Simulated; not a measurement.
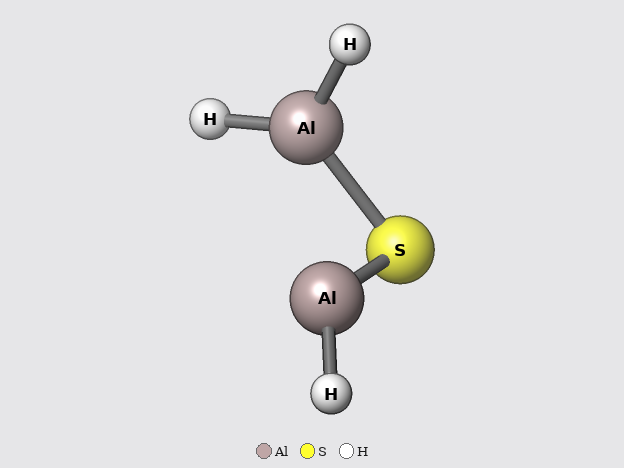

The species is neutral and a spin doublet. The computed structure is the end point of a PBE0-D4/def2-TZVP optimisation. No frequency run is at hand to confirm it as a minimum. Method: UKS PBE0-D4/def2-TZVP.

What does the calculation give?

The species is Al2H3S.
- dipole moment: 1.66 D
- ⟨S²⟩ of the determinant: 0.753

The PBE0-D4/def2-TZVP run behind this (6 atoms in its input) took 56 s (wall time) on 2 threads of Intel Xeon Platinum 8259CL. The host was shared, so the time is rough. The program was a development build.
